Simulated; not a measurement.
# Br on Au(111): change of the work function

Aim: the work function of Au(111) at several coverages of Br (fcc site), and the dipole that each adsorbate carries.

Calculated with an electronic-structure code; plane-wave DFT, PBE, built-in PAW.

## 1. Starting point

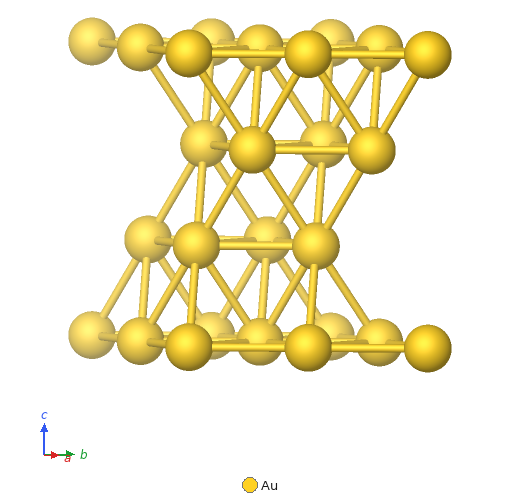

Start, viewed from the side, with the c axis up; gold yellow. 2×2×1 cells are drawn. Some periodic images of atoms are drawn too.

The cell holds 4 atoms: 4 Au. Cell: a = 2.885 Å, b = 2.885 Å, c = 25.067 Å, α = 90.0°, β = 90.0°, γ = 60.0°. Vacuum lies along c.

## 2. The clean slab

The bare slab comes first, as the zero from which every change is counted. The two lowest layers are held at bulk places and the upper ones relax. The dipole correction removes the false field that a one-sided slab makes across the periodic vacuum, so each face gets a flat vacuum level of its own.

The input, input.yaml:

```yaml
crystal:
  lattice:
    - [2.8849956672, 0.0, 0.0]
    - [1.4424978336, 2.4984795376, 0.0]
    - [0.0, 0.0, 25.0667672949]
  atoms:
    - { symbol: Au, position: [0.0, 0.0, 0.3590411118] }
    - { symbol: Au, position: [0.3333333333, 0.3333333333, 0.4530137039] }
    - { symbol: Au, position: [0.6666666667, 0.6666666667, 0.5469862961] }
    - { symbol: Au, position: [0.0, 0.0, 0.6409588882] }
kpoints:
  mp_grid: { grid: [12, 12, 1] }
hamiltonian:
  xc: pbe
scf:
  occupations: { method: fermi_dirac, width: 0.1 }
  convergence: { dr2_threshold: 1.0e-08 }
efield:
  axis: 3
  dipole_correction: true
  ramp_position: 0.97
  ramp_width: 0.06
relax:
  f_tol: 0.02
  max_steps: 60
  constraints: [{ sites: [0, 1] }]
output:
  write_potential: true
  write_density: true
  volumetric_format: npy
```

The run is started by

```console
dft run input.yaml --threads 4 --pin off --max-ram 16384MiB --backend cpu --events-out ev --progress --plain --runs-dir out
```

Numbers of over 12 decimals in the logs are rounded to 6 here.

Output:

```text
Engine: dft, aarch64-unknown-linux-gnu
Pseudopotentials: kind: paw
Pseudopotential: Au, paw, valence charge 19, recommended cutoff 420 eV (normal), Au.paw
Functional definition: PBE
  parameter kappa = 0.804
  parameter beta = 0.066725
  exchange = pbe_x(kappa = kappa, mu = beta*pi^2/3)
  correlation = pbe_c(beta = beta)
Crystal: 4 atoms, lattice volume = 180.684 Å³
Basis set: ecut = 420 eV, 3551 PW (Γ), exchange–correlation on 40×40×360 points (8 copies of the dense FFT grid, shifted against one another)
Bands: 46, of which v1, the nominal top of the filled ones, is band 38 counted from 1 (37 counted from 0)
Symmetry: 6 space group operations
k-points: 19 of 144 (time reversal used)
Non-local potential: Au, projectors of the file, l = 0: 3, l = 1: 2, l = 2: 2, l = 3: 1
PAW form: soft (Blöchl's): semilocal exchange-correlation on the pseudo side does not see the compensation charge
PAW one-centre angular grid: Au, 590 points (default); XC on 64 Gauss nodes
Initial density: superposition of atomic densities (neutral atoms: chi_scale 0, normalization atom), corrected by the library's trained network
Initial wavefunctions: pseudopotential atomic-orbital guess
Functional: x = pbe(κ = 0.804, μ = 0.219515), c = pbe(β = 0.066725)
SCF iter   1: F=—  HF=-52596.643584 eV  |F-HF|=—  |Δ(HF+E_count)|=         —  Δρ=2.65e-3  dr2=1.90e-1  ethr=1.77e-3  p=0.000 e·Å  D=2.37e-14 V/Å  ΔV_dip=-0.00 eV  dr2_dipole=3.35e-8  V_vac-E_F(+/−)=4.66/4.66 eV  ⟨swp⟩=8.5  Hψ=3805  notcnv=0  defer=13
efield: sawtooth ramp at fractional position 0.9700 (set: `efield.ramp_position`, or a place that a band, a saddle search or an elastic batch's reference lends), width 0.0600; the density the first Hamiltonian is built on has a dipole p = 0.000 e·Å; the dipole correction subtracts the counter field D = 2.37e-14 V/Å, which shifts the + side's vacuum level by -0.00 eV against the − side's; the planar-averaged density in the ramp window peaks in size at 8.1e-6 e/Å³
preconditioner: auto → LDOS  [metal: Δε(μ)=0.172 eV  Ē_g=9.110 eV  σ=0.100 eV  W_gap=0.38  n_scr=18 (ndim 8)  ℏωp=18.3 eV  f_vac=0.579  D(μ)=1.84/eV (n_scr^D=10)  β→1.0]
SCF iter   2: F=—  HF=-52596.644385 eV  |F-HF|=—  |Δ(HF+E_count)|=   8.01e-4  Δρ=2.54e-3  dr2=2.99e-2  ethr=2.50e-4  p=-0.000 e·Å  D=-4.26e-5 V/Å  ΔV_dip=0.00 eV  dr2_dipole=1.06e-8  V_vac-E_F(+/−)=5.15/5.15 eV  ⟨swp⟩=2.2  Hψ=1469  notcnv=0  defer=30
SCF iter   3: F=—  HF=-52596.638968 eV  |F-HF|=—  |Δ(HF+E_count)|=   5.42e-3  Δρ=5.04e-4  dr2=1.80e-3  ethr=3.94e-5  p=-0.000 e·Å  D=-1.46e-5 V/Å  ΔV_dip=0.00 eV  dr2_dipole=1.40e-8  V_vac-E_F(+/−)=5.06/5.05 eV  ⟨swp⟩=2.0  Hψ=1309  notcnv=0  defer=30
SCF iter   4: F=—  HF=-52596.638909 eV  |F-HF|=—  |Δ(HF+E_count)|=   5.84e-5  Δρ=2.39e-4  dr2=4.64e-4  ethr=2.37e-6  p=-0.000 e·Å  D=-5.95e-6 V/Å  ΔV_dip=0.00 eV  dr2_dipole=7.80e-11  V_vac-E_F(+/−)=5.08/5.08 eV  ⟨swp⟩=2.3  Hψ=1444  notcnv=0  defer=30
SCF iter   5: F=—  HF=-52596.638839 eV  |F-HF|=—  |Δ(HF+E_count)|=   7.03e-5  Δρ=6.27e-5  dr2=1.28e-5  ethr=6.10e-7  p=-0.000 e·Å  D=-2.82e-6 V/Å  ΔV_dip=0.00 eV  dr2_dipole=2.92e-11  V_vac-E_F(+/−)=5.09/5.09 eV  ⟨swp⟩=2.1  Hψ=1264  notcnv=0  defer=30
SCF iter   6: F=—  HF=-52596.638844 eV  |F-HF|=—  |Δ(HF+E_count)|=   5.10e-6  Δρ=1.93e-5  dr2=5.64e-7  ethr=1.69e-8  p=-0.000 e·Å  D=-1.44e-6 V/Å  ΔV_dip=0.00 eV  dr2_dipole=5.84e-11  V_vac-E_F(+/−)=5.09/5.09 eV  ⟨swp⟩=3.1  Hψ=1625  notcnv=0  defer=30
SCF iter   7: F=—  HF=-52596.638889 eV  |F-HF|=—  |Δ(HF+E_count)|=   4.47e-5  Δρ=6.30e-6  dr2=5.34e-8  ethr=7.43e-10  p=-0.000 e·Å  D=-6.30e-7 V/Å  ΔV_dip=0.00 eV  dr2_dipole=1.48e-11  V_vac-E_F(+/−)=5.09/5.09 eV  ⟨swp⟩=2.1  Hψ=1289  notcnv=0  defer=30
SCF iter   8: F=-52596.638889 eV  HF=-52596.638889 eV  |F-HF|=8.84e-9  |Δ(HF+E_count)|=   2.57e-7  Δρ=1.33e-6  dr2=2.77e-9  ethr=1.32e-11  p=-0.000 e·Å  D=-8.92e-8 V/Å  ΔV_dip=0.00 eV  dr2_dipole=6.00e-13  V_vac-E_F(+/−)=5.09/5.09 eV  ⟨swp⟩=10.5  Hψ=6252  notcnv=0
SCF 1 converged in 8 iterations: F = -52596.638889 eV  dr2 = 2.77e-9
  greatest PAW one-centre occupation: 1.000 electrons in one spin orbital (limit 2), on the Au atom at site 0 (counted from 0), in its partial waves of l = 0
relax step   1: F+E_penalty+E_count = -52596.63888925 eV  Δ(F+E_penalty+E_count) = +0.000e0 eV  max|allowed force component| = 4.529e-1 eV/Å  Δτ_max = 0.0000 Å  (8 SCF iters, accepted)
Initial density: handed on by an earlier stage of this run
Initial wavefunctions: those handed on with the density
iter 1 solved again at ethr=6.60e-5 eV; its pass at ethr=3.10e-3 eV (dr2=5.02e-2 eV) is discarded
SCF iter   1: F=—  HF=-52596.690389 eV  |F-HF|=—  |Δ(HF+E_count)|=         —  Δρ=5.26e-3  dr2=5.37e-2  ethr=6.60e-5  p=0.000 e·Å  D=2.11e-6 V/Å  ΔV_dip=-0.00 eV  dr2_dipole=6.16e-4  V_vac-E_F(+/−)=5.11/5.11 eV  ⟨swp⟩=2.0  Hψ=3735  notcnv=0  defer=19
efield: sawtooth ramp at fractional position 0.9700 (set: `efield.ramp_position`, or a place that a band, a saddle search or an elastic batch's reference lends), width 0.0600; the density the first Hamiltonian is built on has a dipole p = 0.000 e·Å; the dipole correction subtracts the counter field D = 2.11e-6 V/Å, which shifts the + side's vacuum level by -0.00 eV against the − side's; the planar-averaged density in the ramp window peaks in size at 1.2e-5 e/Å³
preconditioner: auto → LDOS  [metal: Δε(μ)=0.042 eV  Ē_g=9.104 eV  σ=0.100 eV  W_gap=0.10  n_scr=18 (ndim 8)  ℏωp=18.3 eV  f_vac=0.572  D(μ)=2.06/eV (n_scr^D=10)  β→1.0]
SCF iter   2: F=—  HF=-52596.694778 eV  |F-HF|=—  |Δ(HF+E_count)|=   4.39e-3  Δρ=3.93e-3  dr2=9.20e-2  ethr=6.60e-5  p=0.004 e·Å  D=3.99e-3 V/Å  ΔV_dip=-0.10 eV  dr2_dipole=1.25e-2  V_vac-E_F(+/−)=4.99/5.09 eV  ⟨swp⟩=2.4  Hψ=1486  notcnv=0  defer=19
SCF iter   3: F=—  HF=-52596.676926 eV  |F-HF|=—  |Δ(HF+E_count)|=   1.79e-2  Δρ=6.43e-4  dr2=3.08e-3  ethr=6.60e-5  p=-0.002 e·Å  D=-1.74e-3 V/Å  ΔV_dip=0.04 eV  dr2_dipole=9.43e-4  V_vac-E_F(+/−)=5.14/5.10 eV  ⟨swp⟩=2.1  Hψ=1442  notcnv=0  defer=19
SCF iter   4: F=—  HF=-52596.676902 eV  |F-HF|=—  |Δ(HF+E_count)|=   2.43e-5  Δρ=3.74e-4  dr2=7.20e-4  ethr=4.05e-6  p=-0.002 e·Å  D=-2.42e-3 V/Å  ΔV_dip=0.06 eV  dr2_dipole=5.96e-5  V_vac-E_F(+/−)=5.15/5.09 eV  ⟨swp⟩=2.1  Hψ=1311  notcnv=0  defer=22
SCF iter   5: F=—  HF=-52596.676753 eV  |F-HF|=—  |Δ(HF+E_count)|=   1.49e-4  Δρ=7.00e-5  dr2=3.56e-5  ethr=9.47e-7  p=-0.003 e·Å  D=-3.00e-3 V/Å  ΔV_dip=0.08 eV  dr2_dipole=5.36e-6  V_vac-E_F(+/−)=5.17/5.09 eV  ⟨swp⟩=2.1  Hψ=1300  notcnv=0  defer=22
[...]
efield: sawtooth ramp at fractional position 0.9700 (set: `efield.ramp_position`, or a place that a band, a saddle search or an elastic batch's reference lends), width 0.0600; the density the first Hamiltonian is built on has a dipole p = -0.003 e·Å; the dipole correction subtracts the counter field D = -2.99e-3 V/Å, which shifts the + side's vacuum level by +0.08 eV against the − side's; the planar-averaged density in the ramp window peaks in size at 1.1e-5 e/Å³
preconditioner: auto → LDOS  [metal: Δε(μ)=0.030 eV  Ē_g=9.090 eV  σ=0.100 eV  W_gap=0.07  n_scr=18 (ndim 8)  ℏωp=18.3 eV  f_vac=0.571  D(μ)=2.08/eV (n_scr^D=10)  β→1.0]
SCF iter   2: F=—  HF=-52596.680183 eV  |F-HF|=—  |Δ(HF+E_count)|=   3.19e-5  Δρ=1.03e-3  dr2=4.91e-3  ethr=7.51e-6  p=-0.001 e·Å  D=-1.07e-3 V/Å  ΔV_dip=0.03 eV  dr2_dipole=1.07e-3  V_vac-E_F(+/−)=5.12/5.09 eV  ⟨swp⟩=2.3  Hψ=1669  notcnv=0  defer=32
SCF iter   3: F=—  HF=-52596.679185 eV  |F-HF|=—  |Δ(HF+E_count)|=   9.98e-4  Δρ=1.75e-4  dr2=8.20e-5  ethr=6.46e-6  p=-0.003 e·Å  D=-2.60e-3 V/Å  ΔV_dip=0.07 eV  dr2_dipole=9.63e-6  V_vac-E_F(+/−)=5.16/5.09 eV  ⟨swp⟩=2.0  Hψ=1319  notcnv=0  defer=32
SCF iter   4: F=—  HF=-52596.679167 eV  |F-HF|=—  |Δ(HF+E_count)|=   1.78e-5  Δρ=6.40e-5  dr2=1.93e-5  ethr=1.08e-7  p=-0.003 e·Å  D=-2.59e-3 V/Å  ΔV_dip=0.06 eV  dr2_dipole=7.14e-6  V_vac-E_F(+/−)=5.15/5.09 eV  ⟨swp⟩=3.1  Hψ=1610  notcnv=0  defer=32
SCF iter   5: F=—  HF=-52596.679194 eV  |F-HF|=—  |Δ(HF+E_count)|=   2.68e-5  Δρ=3.22e-5  dr2=5.78e-6  ethr=2.54e-8  p=-0.003 e·Å  D=-2.71e-3 V/Å  ΔV_dip=0.07 eV  dr2_dipole=1.92e-6  V_vac-E_F(+/−)=5.16/5.09 eV  ⟨swp⟩=2.3  Hψ=1097  notcnv=0  defer=32
SCF iter   6: F=—  HF=-52596.679242 eV  |F-HF|=—  |Δ(HF+E_count)|=   4.82e-5  Δρ=7.79e-6  dr2=3.31e-7  ethr=7.61e-9  p=-0.003 e·Å  D=-2.76e-3 V/Å  ΔV_dip=0.07 eV  dr2_dipole=1.31e-7  V_vac-E_F(+/−)=5.16/5.09 eV  ⟨swp⟩=2.6  Hψ=1366  notcnv=0  defer=32
SCF iter   7: F=-52596.679242 eV  HF=-52596.679242 eV  |F-HF|=2.74e-8  |Δ(HF+E_count)|=   1.23e-9  Δρ=2.02e-6  dr2=8.87e-9  ethr=1.32e-11  p=-0.003 e·Å  D=-2.78e-3 V/Å  ΔV_dip=0.07 eV  dr2_dipole=7.36e-10  V_vac-E_F(+/−)=5.16/5.09 eV  ⟨swp⟩=8.9  Hψ=6680  notcnv=0
SCF 3 converged in 7 iterations: F = -52596.679242 eV  dr2 = 8.87e-9
relax step   3: F+E_penalty+E_count = -52596.67924179 eV  Δ(F+E_penalty+E_count) = -2.442e-3 eV  max|allowed force component| = 3.338e-2 eV/Å  Δτ_max = 0.0445 Å  (7 SCF iters, accepted)
SCF iter   1: F=—  HF=-52596.679325 eV  |F-HF|=—  |Δ(HF+E_count)|=         —  Δρ=2.15e-4  dr2=1.30e-4  ethr=1.62e-6  p=-0.003 e·Å  D=-2.78e-3 V/Å  ΔV_dip=0.07 eV  dr2_dipole=2.24e-5  V_vac-E_F(+/−)=5.16/5.09 eV  ⟨swp⟩=3.0  Hψ=1833  notcnv=0  defer=33
efield: sawtooth ramp at fractional position 0.9700 (set: `efield.ramp_position`, or a place that a band, a saddle search or an elastic batch's reference lends), width 0.0600; the density the first Hamiltonian is built on has a dipole p = -0.003 e·Å; the dipole correction subtracts the counter field D = -2.78e-3 V/Å, which shifts the + side's vacuum level by +0.07 eV against the − side's; the planar-averaged density in the ramp window peaks in size at 1.2e-5 e/Å³
preconditioner: auto → LDOS  [metal: Δε(μ)=0.025 eV  Ē_g=9.092 eV  σ=0.100 eV  W_gap=0.06  n_scr=18 (ndim 8)  ℏωp=18.3 eV  f_vac=0.571  D(μ)=2.08/eV (n_scr^D=10)  β→1.0]
SCF iter   2: F=—  HF=-52596.679299 eV  |F-HF|=—  |Δ(HF+E_count)|=   2.61e-5  Δρ=1.39e-4  dr2=8.08e-5  ethr=1.71e-7  p=-0.003 e·Å  D=-3.01e-3 V/Å  ΔV_dip=0.08 eV  dr2_dipole=1.09e-5  V_vac-E_F(+/−)=5.17/5.09 eV  ⟨swp⟩=2.6  Hψ=1757  notcnv=0  defer=33
SCF iter   3: F=—  HF=-52596.679293 eV  |F-HF|=—  |Δ(HF+E_count)|=   5.89e-6  Δρ=2.59e-5  dr2=1.41e-6  ethr=1.06e-7  p=-0.003 e·Å  D=-2.83e-3 V/Å  ΔV_dip=0.07 eV  dr2_dipole=1.27e-7  V_vac-E_F(+/−)=5.16/5.09 eV  ⟨swp⟩=2.0  Hψ=1266  notcnv=0  defer=33
SCF iter   4: F=—  HF=-52596.679345 eV  |F-HF|=—  |Δ(HF+E_count)|=   5.24e-5  Δρ=7.47e-6  dr2=1.30e-7  ethr=1.86e-9  p=-0.003 e·Å  D=-2.85e-3 V/Å  ΔV_dip=0.07 eV  dr2_dipole=3.26e-9  V_vac-E_F(+/−)=5.16/5.09 eV  ⟨swp⟩=2.8  Hψ=1607  notcnv=0  defer=33
SCF iter   5: F=-52596.679345 eV  HF=-52596.679345 eV  |F-HF|=1.63e-8  |Δ(HF+E_count)|=   1.80e-9  Δρ=1.58e-6  dr2=5.83e-9  ethr=1.32e-11  p=-0.003 e·Å  D=-2.84e-3 V/Å  ΔV_dip=0.07 eV  dr2_dipole=1.44e-10  V_vac-E_F(+/−)=5.16/5.09 eV  ⟨swp⟩=8.5  Hψ=6508  notcnv=0
SCF 4 converged in 5 iterations: F = -52596.679345 eV  dr2 = 5.83e-9
relax step   4: F+E_penalty+E_count = -52596.67934504 eV  Δ(F+E_penalty+E_count) = -1.032e-4 eV  max|allowed force component| = 3.321e-4 eV/Å  Δτ_max = 0.0072 Å  (5 SCF iters, accepted)
NSCF: frozen V_eff on 19 k-points
the band table was solved once a step of the walk had ended and its energy, with any forces and stress, was formed, with the checks that follow a solve (4848 applications of the Hamiltonian). They found nothing against the state; the energy, forces and stress were not computed again (output.eigenvalues in the input reference)
WARN: The input density's exchange-correlation potential varies sharply where the density is thin. Do not read a vacuum level from v_tot or v_xc, or from such a field of the output density. On a cell that repeats whose density bears no net charge and no dipole along the vacuum's axis use v_es (v_loc + v_h of the components); under efield.dipole_correction with no amplitude use v_es + v_field, which holds any external [...]
SCF converged after 5 iterations
Free energy (F): -52596.679345 eV
Harris-Foulkes:  -52596.679345 eV  (|F-HF|=1.63e-8)
Internal energy: -52596.616976 eV  (E = F + TS)
E sigma→0 (E₀):  -52596.648161 eV
Entropy (-TS):   -0.062369 eV (-15.592 meV/atom)
Fermi energy:    4.576791 eV
Dipole field:    D = -0.002861 V/Å  (p = -0.002856 e·Å, saw-weighted, corrected)
Work function:   Φ+ = 5.1611 eV   Φ− = 5.0894 eV
Levels:          The Fermi level and band energies are counted from a zero that moves with the ramp; work functions are not
--- Per-component energies (eV) ---
  E_band       = -2028.269013
  E_kinetic    = 2417.174752
  E_local      = -123812.545826  (includes V_loc(G=0)·N_el)
  E_nonlocal   = 297.482365
  E_hartree    = 60807.441548
  E_xc         = -909.996381
  E_vxc        = -1098.008811  (∫ρ·V_xc dr)
  E_paw        = -38827.364877  (= ΣΔE_a)
  E_vpaw       = -1447.265217  (= ΣTr[D̂ρ^β])
  E_aug_tail   = 0.005791  (compensation charges beyond the density's cutoff)
  E_efield     = 0.000004  (sawtooth field / dipole correction)
  E_vefield    = 0.016680  (∫n·V_field dr)
  E_ewald      = 47431.185648
  E_smearing   = -0.062369  (= −TS)
  E_closure    = 0.000000  (closes the sum)
  Σ components = -52596.679345   (vs F -52596.679345, Δ=0.00e0)
--- Forces (eV/Å), atoms counted from 1 ---
  atom   1  Au    -0.00000000     0.00000000    -0.46100368
  atom   2  Au     0.00000000    -0.00000000     0.46099689
  atom   3  Au     0.00000000    -0.00000000    -0.00028474
  atom   4  Au     0.00000000    -0.00000000     0.00033215
  max |Σ_I F_I| component: 4.06e-5 eV/Å
--- Band table (eV; the first three rows and the last of 19) ---
  k-point 0: bands = [... 34 lower, 1.7691, 2.2535, 2.2535, 2.5120, 2.5120, 3.2454, 4.5875, 8.8871, ... 4 higher]
  k-point 1: bands = [... 34 lower, 1.7913, 1.9875, 2.2470, 2.3346, 2.5176, 3.6533, 5.1813, 8.9999, ... 4 higher]
  k-point 2: bands = [... 34 lower, 1.7371, 1.7451, 2.2250, 2.5297, 2.6213, 4.3338, 6.3960, 9.3547, ... 4 higher]
  k-point 18: bands = [... 34 lower, 2.3516, 2.3787, 7.4935, 7.5162, 7.5524, 8.1112, 9.4211, 9.4522, ... 4 higher]
--- Relaxed structure (4 steps of the walk, 4 accepted, 0 SCFs on fresh bases) ---
  F+E_penalty+E_count = -52596.67934504 eV   max|allowed force component| = 3.321e-4 eV/Å
  atoms:
    - { symbol: Au, position: [0.0, 0.0, 0.359041] }
    - { symbol: Au, position: [0.333333, 0.333333, 0.453014] }
    - { symbol: Au, position: [0.666667, 0.666667, 0.550234] }
    - { symbol: Au, position: [1.4451660324752276e-17, 0, 0.649948] }
```

The job ended after 15 s (4 threads of Arm Neoverse V1, shared host; peak memory 0.5 GiB).

Relaxation path:

| step | energy less that of the first step (eV) | largest force component (eV/Å) |
| --- | --- | --- |
| 1 | 0.0000 | 0.4529 |
| 2 | -0.0379 | 0.1601 |
| 3 | -0.0404 | 0.0334 |
| 4 | -0.0405 | 0.0003 |

Forces are held to the 6 operations that the run works with; a distortion that breaks them can't arise in this run.

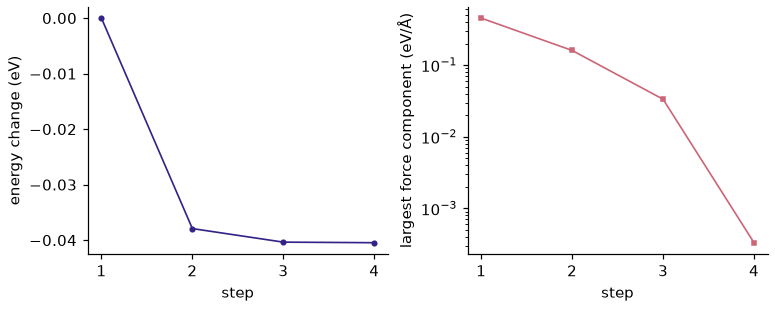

Energy and largest force along the relaxation.

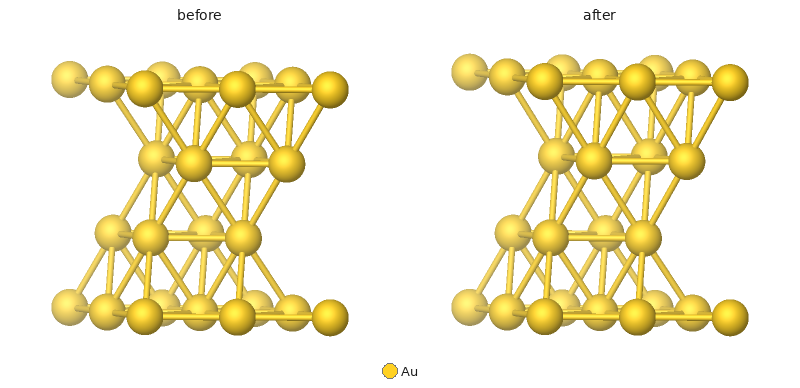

Before and after, at one scale.

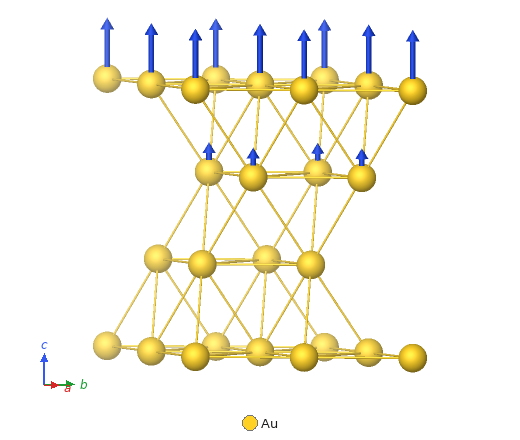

Displacements in the relaxation, exaggerated; the longest in the cell stands for 0.23 Å. 2×2×1 cells are drawn. Some periodic images of atoms are drawn too.

The atoms that moved most (Å):

| atom | dx | dy | dz | length |
| --- | --- | --- | --- | --- |
| Au4 | 0.000 | 0.000 | 0.225 | 0.225 |
| Au3 | 0.000 | 0.000 | 0.081 | 0.081 |

Final coordinates:

```cif
data_structure
_symmetry_space_group_name_H-M 'P 1'
_symmetry_Int_Tables_number 1
_cell_length_a 2.8850
_cell_length_b 2.8850
_cell_length_c 25.0668
_cell_angle_alpha 90.000
_cell_angle_beta 90.000
_cell_angle_gamma 60.000
_cell_volume 180.68
loop_
_atom_site_label
_atom_site_type_symbol
_atom_site_fract_x
_atom_site_fract_y
_atom_site_fract_z
_atom_site_occupancy
Au1 Au 0.00000 0.00000 0.35904 1
Au2 Au 0.33333 0.33333 0.45301 1
Au3 Au 0.66667 0.66667 0.55023 1
Au4 Au 0.00000 0.00000 0.64995 1
```

Numbers from this step:

```yaml
energy_at_zero_smearing: -52596.6482 eV
work_function_upper_face: 5.161 eV
work_function_lower_face: 5.089 eV
dipole_along_the_normal: -0.002856 e·Å
step_between_the_vacuum_levels: 0.07171 eV
```

Running mean over 2.356 Å of the planar mean; the ramp of the sawtooth is left out. Table of electron's electrostatic potential energy less the Fermi level by z:

| z (Å) | electron's electrostatic potential energy less the Fermi level (eV) |
| --- | --- |
| 4 | 5.09 |
| 5 | 5.09 |
| 6 | 5.03 |
| 7 | 4.02 |
| 8 | -3.47 |
| 9 | -8.30 |
| 10 | -8.66 |
| 11 | -8.73 |
| 12 | -8.28 |
| 13 | -8.13 |
| 14 | -8.47 |
| 15 | -7.31 |
| 16 | -8.13 |
| 17 | -5.77 |
| 18 | 2.69 |
| 19 | 5.02 |
| 20 | 5.15 |
| 21 | 5.16 |
| 22 | 5.16 |

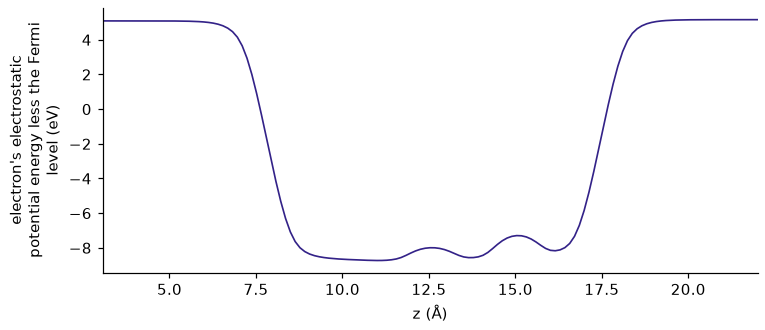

Electron's electrostatic potential energy less the Fermi level, plotted against z.

The relaxation took 4 steps and lowered the energy by 0.040 eV; the largest force on the free atoms ends at 3.3e-4 eV/Å.

The work function of the upper face is 5.16 eV.

(Part 1 of 4 ends here.)

[Logs are printed without paths, hosts, clocks, repeated set-up lines and the standing remarks that a program may print on its own settings, such as how far it seeks lower states.]

[Hosts, paths, dates, database ids (printed as entryN), source tags and the programs' standing remarks are cut or masked in the printed files.]

[Maps of the electrostatic potential energy from the program leave out the sawtooth potential of an applied field or a dipole correction, so their vacuum need not be flat; planar profiles and work functions include it.]
